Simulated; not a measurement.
In doubt: masses and optical values from hybrid runs of this build are listed as unsure (in some of the runs), which bears on the screening that GW takes from such a start.

WSeS (2H monolayer (Janus)), computed twice by G0W0.

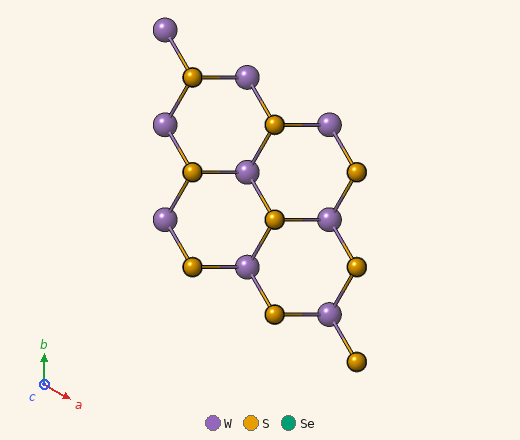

The structure (tungsten purple, sulfur orange, selenium teal). 3×3×1 cells are drawn.

The cell holds 3 atoms: 1 W, 1 S and 1 Se. Cell: a = 3.207 Å, b = 3.207 Å, c = 29.700 Å, α = 90.0°, β = 90.0°, γ = 120.0°. Vacuum lies along c.

```xyz
3
Lattice="3.2072 0.0000 0.0000 -1.6036 2.7775 0.0000 0.0000 0.0000 29.7000" Properties=species:S:1:pos:R:3
W     0.0000    1.8517   14.9366
S     1.6036    0.9258   16.4698
Se    1.6036    0.9258   13.2302
```

The structure was relaxed with PBEsol. The runs that relaxed it are not among those shown. Spin-orbit coupling is left out unless a run names it.

The first (start HSE06, 6×6×1 mesh, 238 empty bands, screening to 54 eV, PAW set soft_1 files; 8 threads of AMD EPYC 9B14 (Zen 4), shared host) gave, on its mesh: starting gap 2.34 eV, G0W0 gap 2.80 eV, mean of 1 + 4πα/V (set by the cell height) 2.59, 90 s.

Q: The second changes start from HSE06 to PBEsol and mesh from 6×6×1 to 9×9×1. What does it give?

It gave: starting gap 1.83 eV, G0W0 gap 2.60 eV, mean of 1 + 4πα/V (set by the cell height) 2.96, 90 s. The G0W0 gap moves by −0.20 eV, −0.50 eV from the start and +0.30 eV from the correction.

Limits: not at the basis limit; coarse mesh for a sheet; no spin-orbit coupling.

[Paths, hosts, dates, memory and timing lines, banners, echoed tables and standing remarks are left out of the program output.]

[Logs are printed without paths, hosts, clocks, repeated set-up lines and the standing remarks that a program may print on its own settings, such as how far it seeks lower states.]

[Runs of the session that timed out or met a known fault of the program may be left out.]

[Cells called generated may have been cut or substituted from an entry of the Crystallography Open Database or the Materials Project.]

[Hosts, paths, dates, database ids (printed as entryN), source tags and the programs' standing remarks are cut or masked in the printed files.]
